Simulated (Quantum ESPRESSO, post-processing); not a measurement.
# arsenene, 1 layer: a series in the share of short-range exact exchange, part 2 of 2

Aim: how the results for arsenene, 1 layer change with the share of short-range exact exchange.

Quantum ESPRESSO 7.5; plane-wave DFT, PBE, SG15 norm-conserving pseudopotentials.

So far. Step 2 (Variable-cell relaxation of the reference):  The last row is no step: it is a fresh SCF in the final cell with a new plane-wave basis, -0 meV from the row before.

## (3) SCF with pw.x, 0

The self-consistent run of this member.

Level of this step: plane-wave DFT, PBE, SG15 norm-conserving pseudopotentials (Quantum ESPRESSO 7.5).

File m0.scf.in:

```
&control
  prefix = 'm0.scf'
  outdir = './out'
  pseudo_dir = './pseudo'
  calculation = 'scf'
  tprnfor = .true.
/
&system
  ibrav = 0
  nat = 2
  ntyp = 1
  ecutwfc = 60
  ecutrho = 240
  occupations = 'fixed'
  nbnd = 8
/
&electrons
  conv_thr = 1e-08
  mixing_beta = 0.6
  electron_maxstep = 120
/
ATOMIC_SPECIES
  As  74.9216  As_ONCV_PBE-1.2.upf
CELL_PARAMETERS angstrom
  3.61015968000000 0.00000000000000 0.00000000000000
  -1.80507984000000 3.12648999400000 0.00000000000000
  0.00000000000000 0.00000000000000 16.40000000000000
ATOMIC_POSITIONS crystal
  As  0.666666666700 0.333333333300 0.457398457800
  As  0.333333333300 0.666666666700 0.542601542200
K_POINTS automatic
  9 9 1 0 0 0
```

Launch:

```console
$ OMP_NUM_THREADS=1 mpirun -n 4 pw.x -nk 4 -in m0.scf.in > m0.scf.out
```

What it wrote:

```text
[banner, memory and clock lines left out]
Program PWSCF v.7.5 starts
[citation notice left out]

[...]
Message from routine setup:
[...]
bravais-lattice index     =            0
     lattice parameter (alat)  =       6.8222  a.u.
     unit-cell volume          =    1249.1768 (a.u.)^3
     number of atoms/cell      =            2
     number of atomic types    =            1
     number of electrons       =        10.00
     number of Kohn-Sham states=            8
     kinetic-energy cutoff     =      60.0000  Ry
     charge density cutoff     =     240.0000  Ry
     scf convergence threshold =      1.0E-08
     mixing beta               =       0.6000
     number of iterations used =            8  plain     mixing
     Exchange-correlation= PBE
                           (   1   4   3   4   0   0   0)

[...]
PseudoPot. # 1 for As read from file:
     ./pseudo/As_ONCV_PBE-1.2.upf
     Pseudo is Norm-conserving, Zval =  5.0
     Generated using ONCVPSP code by D. R. Hamann
     Using radial grid of  602 points,  6 beta functions with:
                l(1) =   0
                l(2) =   0
                l(3) =   1
                l(4) =   1
                l(5) =   2
                l(6) =   2

     atomic species   valence    mass     pseudopotential
     As                5.00    74.92160     As( 1.00)

     12 Sym. Ops., with inversion, found

[...]
number of k points=    12
[...]
Dense  grid:    78501 G-vectors     FFT dimensions: (  36,  36, 160)

     Initial potential from superposition of free atoms

     starting charge       9.9361, renormalised to      10.0000

     negative rho (up, down):  2.215E-04 0.000E+00
     Starting wfcs are random

     per-process dynamical memory:    50.8 Mb

     Self-consistent Calculation

     iteration #  1     ecut=    60.00 Ry     beta= 0.60
     Davidson diagonalization with overlap
     ethr =  1.00E-02,  avg # of iterations =  9.8

     Threshold (ethr) on eigenvalues was too large:
     Diagonalizing with lowered threshold

     Davidson diagonalization with overlap
     ethr =  1.73E-04,  avg # of iterations =  3.2

     negative rho (up, down):  1.246E-05 0.000E+00

     total energy              =     -25.36056275 Ry
     estimated scf accuracy    <       0.01838480 Ry

     iteration #  2     ecut=    60.00 Ry     beta= 0.60
[...]
negative rho (up, down):  3.553E-07 0.000E+00

[...]
total energy              =     -25.36070129 Ry
     estimated scf accuracy    <       0.00225976 Ry

     iteration #  3     ecut=    60.00 Ry     beta= 0.60
[...]
total energy              =     -25.36077801 Ry
     estimated scf accuracy    <       0.00001780 Ry

     iteration #  4     ecut=    60.00 Ry     beta= 0.60
[...]
total energy              =     -25.36078284 Ry
     estimated scf accuracy    <       0.00000108 Ry

     iteration #  5     ecut=    60.00 Ry     beta= 0.60
[...]
total energy              =     -25.36078304 Ry
     estimated scf accuracy    <       0.00000004 Ry

     iteration #  6     ecut=    60.00 Ry     beta= 0.60
[...]
End of self-consistent calculation

          k = 0.0000 0.0000 0.0000 (  9863 PWs)   bands (ev):

   -15.9701  -9.7671  -3.1228  -2.5473  -2.5473  -0.6159   0.9171   0.9171

          k = 0.0000 0.1283 0.0000 (  9849 PWs)   bands (ev):

   -15.8079  -9.7509  -3.8763  -3.0501  -2.8889   0.0232   0.9608   1.2558

[...]
highest occupied, lowest unoccupied level (ev):    -2.5473   -0.9439

!    total energy              =     -25.36078304 Ry
     estimated scf accuracy    <          2.4E-09 Ry

     The total energy is the sum of the following terms:
     one-electron contribution =     -99.93401656 Ry
     hartree contribution      =      51.13656566 Ry
     xc contribution           =      -6.19658542 Ry
     ewald contribution        =      29.63325329 Ry

     convergence has been achieved in   6 iterations

     Forces acting on atoms (cartesian axes, Ry/au):

     atom    1 type  1   force =    -0.00000000   -0.00000000    0.00166228
     atom    2 type  1   force =     0.00000000    0.00000000   -0.00166228

     Total force =     0.002351     Total SCF correction =     0.000049

[...]
```

It took 3.8 s on 4 MPI ranks of Arm Neoverse V2, shared host; peak memory 0.36 GiB.

Read from the output:

```
free energy                          : -345.0510 eV
valence top, on the run's zero       : -2.547 eV
conduction bottom, on the run's zero : -0.9439 eV
gap by band count                    : 1.603 eV
```

## (4) Electrostatic potential, 0

plot_num = 11 writes the bare and Hartree potential, from which vacuum levels or, in a crystal, the mean potential are read.

File m0.pot.in:

```
&inputpp
  prefix = 'm0.scf'
  outdir = './out'
  filplot = 'm0.pot.dat'
  plot_num = 11
/
```

Launch:

```console
$ OMP_NUM_THREADS=1 mpirun -n 4 pp.x -in m0.pot.in > m0.pot.out
```

What it wrote:

```text
[banner, memory and clock lines left out]
Program POST-PROC v.7.5 starts

          URL

     ./out/m0.scf.save/

     IMPORTANT: XC functional enforced from input :
     Exchange-correlation= PBE
                           (   1   4   3   4   0   0   0)
     Any further DFT definition will be discarded
     Please, verify this is what you really want

     Calling punch_plot, plot_num =  11
     Writing data to file  m0.pot.dat
     Message from routine chdens:
     namelist plot not found or invalid, exiting
```

Wall time 0.69 s (4 MPI ranks); peak memory 0.09 GiB; 2.4 s of CPU time.

Numbers from this step:

| Property | Result |
| --- | --- |
| potential in the middle of the vacuum, over the valence top | 5.320 eV |

Electrostatic potential energy of an electron; zero at the highest filled level of the SCF mesh. Table of potential energy, planar mean by z:

```tsv
z (Å)	potential energy, planar mean (eV)
0	5.32
1	5.32
2	5.32
3	5.32
4	5.32
5	5.27
6	4.65
7	-4.55
8	-7.52
9	-12.5
10	3.32
11	5.19
12	5.31
13	5.32
14	5.32
15	5.32
16	5.32
```

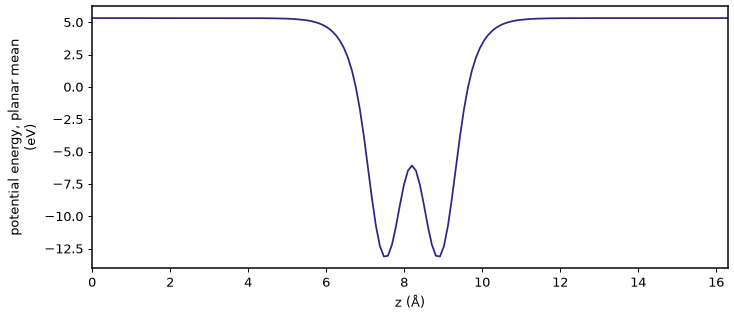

Potential energy, planar mean, plotted against z.

## (5) Self-consistent run, 0.1

Level of this step: plane-wave DFT, screened hybrid with 0.1 exact exchange, SG15 norm-conserving pseudopotentials (Quantum ESPRESSO 7.5). input_dft overrides the functional of the files.

m1.scf.in is the input of step 3 with these lines changed:

```diff
@@ -1,3 +1,3 @@
 &control
-  prefix = 'm0.scf'
+  prefix = 'm1.scf'
   outdir = './out'
@@ -15,2 +15,8 @@
   nbnd = 8
+  input_dft = 'hse'
+  exx_fraction = 0.1
+  nqx1 = 3
+  nqx2 = 3
+  nqx3 = 1
+  ecutfock = 60
 /
```

Launch:

```console
$ OMP_NUM_THREADS=1 mpirun -n 4 pw.x -nk 4 -in m1.scf.in > m1.scf.out
```

What it wrote:

```text
[banner, memory and clock lines left out]
Program PWSCF v.7.5 starts
[...]
Message from routine setup:
[...]
number of electrons       =        10.00
     number of Kohn-Sham states=            8
     kinetic-energy cutoff     =      60.0000  Ry
     charge density cutoff     =     240.0000  Ry
[...]
number of k points=    12
[...]
Dense  grid:    78501 G-vectors     FFT dimensions: (  36,  36, 160)
[...]
negative rho (up, down):  2.215E-04 0.000E+00
     Starting wfcs are random
[...]
negative rho (up, down):  1.246E-05 0.000E+00
[...]
estimated scf accuracy    <       0.01838480 Ry
[...]
negative rho (up, down):  3.553E-07 0.000E+00
[...]
estimated scf accuracy    <       0.00225976 Ry
[...]
estimated scf accuracy    <       0.00001780 Ry
[...]
estimated scf accuracy    <       0.00000108 Ry
[...]
estimated scf accuracy    <       0.00000004 Ry
[...]
highest occupied, lowest unoccupied level (ev):    -2.5473   -0.9439
!    total energy              =     -25.36078304 Ry
     estimated scf accuracy    <          2.4E-09 Ry
     convergence has been achieved in   6 iterations
[...]
estimated scf accuracy    <       0.00003399 Ry
[...]
estimated scf accuracy    <       0.00000311 Ry
[...]
estimated scf accuracy    <       0.00000021 Ry
[...]
highest occupied, lowest unoccupied level (ev):    -2.7206   -0.8504
!    total energy              =     -25.35611799 Ry
     estimated scf accuracy    <          3.4E-09 Ry
     convergence has been achieved in   4 iterations
[...]
estimated scf accuracy    <       0.00000015 Ry
[...]
estimated scf accuracy    <       0.00000002 Ry
[...]
highest occupied, lowest unoccupied level (ev):    -2.7231   -0.8487
!    total energy              =     -25.35613076 Ry
     estimated scf accuracy    <          2.2E-10 Ry
     convergence has been achieved in   3 iterations
[...]
highest occupied, lowest unoccupied level (ev):    -2.7232   -0.8486
!    total energy              =     -25.35613081 Ry
     estimated scf accuracy    <          1.0E-09 Ry
     convergence has been achieved in   1 iterations
[...]
!!   total energy              =     -25.35613081 Ry
[...]
Total force =     0.009332     Total SCF correction =     0.000005
[...]
```

Run time: 12 s. Hardware: 4 MPI ranks; peak memory 1.7 GiB; 48 s of CPU time.

Read from the output:

- free energy: -344.9877 eV
- valence top, on the run's zero: -2.723 eV
- conduction bottom, on the run's zero: -0.8486 eV
- gap by band count: 1.875 eV

## (6) Self-consistent run, 0.3

Level of this step: plane-wave DFT, screened hybrid with 0.3 exact exchange, SG15 norm-conserving pseudopotentials (Quantum ESPRESSO 7.5). input_dft overrides the functional of the files.

m5.scf.in is the input of step 5 with these lines changed:

```diff
@@ -1,3 +1,3 @@
 &control
-  prefix = 'm1.scf'
+  prefix = 'm5.scf'
   outdir = './out'
@@ -16,3 +16,3 @@
   input_dft = 'hse'
-  exx_fraction = 0.1
+  exx_fraction = 0.3
   nqx1 = 3
```

Launch:

```console
$ OMP_NUM_THREADS=1 mpirun -n 4 pw.x -nk 4 -in m5.scf.in > m5.scf.out
```

What it wrote:

```text
[banner, memory and clock lines left out]
Program PWSCF v.7.5 starts
[...]
Message from routine setup:
[...]
number of electrons       =        10.00
     number of Kohn-Sham states=            8
     kinetic-energy cutoff     =      60.0000  Ry
     charge density cutoff     =     240.0000  Ry
[...]
number of k points=    12
[...]
Dense  grid:    78501 G-vectors     FFT dimensions: (  36,  36, 160)
[...]
negative rho (up, down):  2.215E-04 0.000E+00
     Starting wfcs are random
[...]
negative rho (up, down):  1.246E-05 0.000E+00
[...]
estimated scf accuracy    <       0.01838480 Ry
[...]
negative rho (up, down):  3.553E-07 0.000E+00
[...]
estimated scf accuracy    <       0.00225976 Ry
[...]
estimated scf accuracy    <       0.00001780 Ry
[...]
estimated scf accuracy    <       0.00000108 Ry
[...]
estimated scf accuracy    <       0.00000004 Ry
[...]
highest occupied, lowest unoccupied level (ev):    -2.5473   -0.9439
!    total energy              =     -25.36078304 Ry
     estimated scf accuracy    <          2.4E-09 Ry
     convergence has been achieved in   6 iterations
[...]
estimated scf accuracy    <       0.00025203 Ry
[...]
estimated scf accuracy    <       0.00002008 Ry
[...]
estimated scf accuracy    <       0.00000111 Ry
[...]
estimated scf accuracy    <       0.00000002 Ry
[...]
highest occupied, lowest unoccupied level (ev):    -3.0651   -0.6644
!    total energy              =     -25.34812035 Ry
     estimated scf accuracy    <          1.4E-09 Ry
     convergence has been achieved in   5 iterations
[...]
estimated scf accuracy    <       0.00000738 Ry
[...]
estimated scf accuracy    <       0.00000064 Ry
[...]
estimated scf accuracy    <       0.00000001 Ry
[...]
highest occupied, lowest unoccupied level (ev):    -3.0838   -0.6498
!    total energy              =     -25.34841367 Ry
     estimated scf accuracy    <          4.7E-10 Ry
     convergence has been achieved in   4 iterations
[...]
estimated scf accuracy    <       0.00000034 Ry
[...]
estimated scf accuracy    <       0.00000003 Ry
[...]
highest occupied, lowest unoccupied level (ev):    -3.0864   -0.6475
!    total energy              =     -25.34842195 Ry
     estimated scf accuracy    <          3.8E-10 Ry
     convergence has been achieved in   3 iterations
[...]
estimated scf accuracy    <       0.00000002 Ry
[...]
highest occupied, lowest unoccupied level (ev):    -3.0869   -0.6473
!    total energy              =     -25.34842226 Ry
     estimated scf accuracy    <          1.3E-09 Ry
     convergence has been achieved in   2 iterations
[...]
highest occupied, lowest unoccupied level (ev):    -3.0868   -0.6471
!    total energy              =     -25.34842228 Ry
     estimated scf accuracy    <          5.4E-10 Ry
     convergence has been achieved in   1 iterations
[...]
!!   total energy              =     -25.34842228 Ry
[...]
Total force =     0.023290     Total SCF correction =     0.000011
[...]
```

Run time: 18 s. Hardware: 4 MPI ranks; peak memory 1.7 GiB.

This step gave:

```
free energy                          : -344.8829 eV
valence top, on the run's zero       : -3.087 eV
conduction bottom, on the run's zero : -0.6471 eV
gap by band count                    : 2.440 eV
```

## (7) Ground state, 0.4

Level of this step: plane-wave DFT, screened hybrid with 0.4 exact exchange, SG15 norm-conserving pseudopotentials (Quantum ESPRESSO 7.5). input_dft overrides the functional of the files.

m6.scf.in is the input of step 6 with these lines changed:

```diff
@@ -1,3 +1,3 @@
 &control
-  prefix = 'm5.scf'
+  prefix = 'm6.scf'
   outdir = './out'
@@ -16,3 +16,3 @@
   input_dft = 'hse'
-  exx_fraction = 0.3
+  exx_fraction = 0.4
   nqx1 = 3
```

Launch:

```console
$ OMP_NUM_THREADS=1 mpirun -n 4 pw.x -nk 4 -in m6.scf.in > m6.scf.out
```

What it wrote:

```text
[banner, memory and clock lines left out]
Program PWSCF v.7.5 starts
[...]
Message from routine setup:
[...]
number of electrons       =        10.00
     number of Kohn-Sham states=            8
     kinetic-energy cutoff     =      60.0000  Ry
     charge density cutoff     =     240.0000  Ry
[...]
number of k points=    12
[...]
Dense  grid:    78501 G-vectors     FFT dimensions: (  36,  36, 160)
[...]
negative rho (up, down):  2.215E-04 0.000E+00
     Starting wfcs are random
[...]
negative rho (up, down):  1.246E-05 0.000E+00
[...]
estimated scf accuracy    <       0.01838480 Ry
[...]
negative rho (up, down):  3.553E-07 0.000E+00
[...]
estimated scf accuracy    <       0.00225976 Ry
[...]
estimated scf accuracy    <       0.00001780 Ry
[...]
estimated scf accuracy    <       0.00000108 Ry
[...]
estimated scf accuracy    <       0.00000004 Ry
[...]
highest occupied, lowest unoccupied level (ev):    -2.5473   -0.9439
!    total energy              =     -25.36078304 Ry
     estimated scf accuracy    <          2.4E-09 Ry
     convergence has been achieved in   6 iterations
[...]
estimated scf accuracy    <       0.00041017 Ry
[...]
estimated scf accuracy    <       0.00003069 Ry
[...]
estimated scf accuracy    <       0.00000152 Ry
[...]
estimated scf accuracy    <       0.00000002 Ry
[...]
highest occupied, lowest unoccupied level (ev):    -3.2365   -0.5718
!    total energy              =     -25.34466477 Ry
     estimated scf accuracy    <          1.5E-09 Ry
     convergence has been achieved in   5 iterations
[...]
estimated scf accuracy    <       0.00001826 Ry
[...]
estimated scf accuracy    <       0.00000148 Ry
[...]
estimated scf accuracy    <       0.00000003 Ry
[...]
highest occupied, lowest unoccupied level (ev):    -3.2681   -0.5476
!    total energy              =     -25.34530700 Ry
     estimated scf accuracy    <          1.5E-09 Ry
     convergence has been achieved in   4 iterations
[...]
estimated scf accuracy    <       0.00000131 Ry
[...]
estimated scf accuracy    <       0.00000009 Ry
[...]
highest occupied, lowest unoccupied level (ev):    -3.2736   -0.5427
!    total energy              =     -25.34533504 Ry
     estimated scf accuracy    <          1.2E-09 Ry
     convergence has been achieved in   3 iterations
[...]
estimated scf accuracy    <       0.00000010 Ry
[...]
highest occupied, lowest unoccupied level (ev):    -3.2749   -0.5420
!    total energy              =     -25.34533670 Ry
     estimated scf accuracy    <          6.7E-09 Ry
     convergence has been achieved in   2 iterations
[...]
highest occupied, lowest unoccupied level (ev):    -3.2749   -0.5416
!    total energy              =     -25.34533682 Ry
     estimated scf accuracy    <          5.4E-09 Ry
     convergence has been achieved in   1 iterations
[...]
!!   total energy              =     -25.34533682 Ry
[...]
Total force =     0.030250     Total SCF correction =     0.000029
[...]
```

Wall time 18 s (4 MPI ranks); peak memory 1.7 GiB; 70 s of CPU time.

This step gave:

- free energy: -344.8409 eV
- valence top, on the run's zero: -3.275 eV
- conduction bottom, on the run's zero: -0.5416 eV
- gap by band count: 2.733 eV

## (8) The series side by side

The series in one table:

```tsv
the share of short-range exact exchange (0.25 is HSE06, 0 is PBE)	gap on the mesh (eV)	vacuum level over the valence top (eV)
0	1.603	5.32
0.1	1.875	5.499
0.15	2.013	5.59
0.2	2.153	5.682
0.25	2.296	5.775
0.3	2.44	5.869
0.4	2.733	6.06
```

## (9) The arithmetic

A line through all members has gap = 1.594 + 2.825 α eV and misses single members by up to 0.009 eV; a gap of 2.10 eV, 0.5 above the first member's, would need α = (2.10 − 1.594)/2.825 = 0.18.

## (10) What came out

| Quantity | Value |
| --- | --- |
| gap at a share of 0.25 (HSE06) | 2.30 eV |
| gap on the mesh, at 0 and at 0.4 | 1.60, 2.73 eV |
| vacuum level over the valence top, at 0 and at 0.4 | 5.32, 6.06 eV |

The series holds 7 members; gap at a share of 0.25 (HSE06): 2.30 eV. From 0 to 0.4 the gap on the mesh rises from 1.60 to 2.73 eV. From 0 to 0.4 the vacuum level over the valence top rises from 5.32 to 6.06 eV. The valence top sinks by 1.85 eV and the gap opens by 2.82 eV per unit share, so the valence top carries 66 % of the opening. Gaps are those of the mesh; no spin-orbit coupling; the q mesh was not tested; the geometry stays that of PBE.

[Logs are printed without paths, hosts, clocks, repeated set-up lines and the standing remarks that a program may print on its own settings, such as how far it seeks lower states.]

[Hosts, paths, dates, database ids (printed as entryN), source tags and the programs' standing remarks are cut or masked in the printed files.]

[Maps of the electrostatic potential energy from the unnamed code leave out the sawtooth potential of an applied field or a dipole correction, so their vacuum need not be flat; planar profiles and work functions include it.]
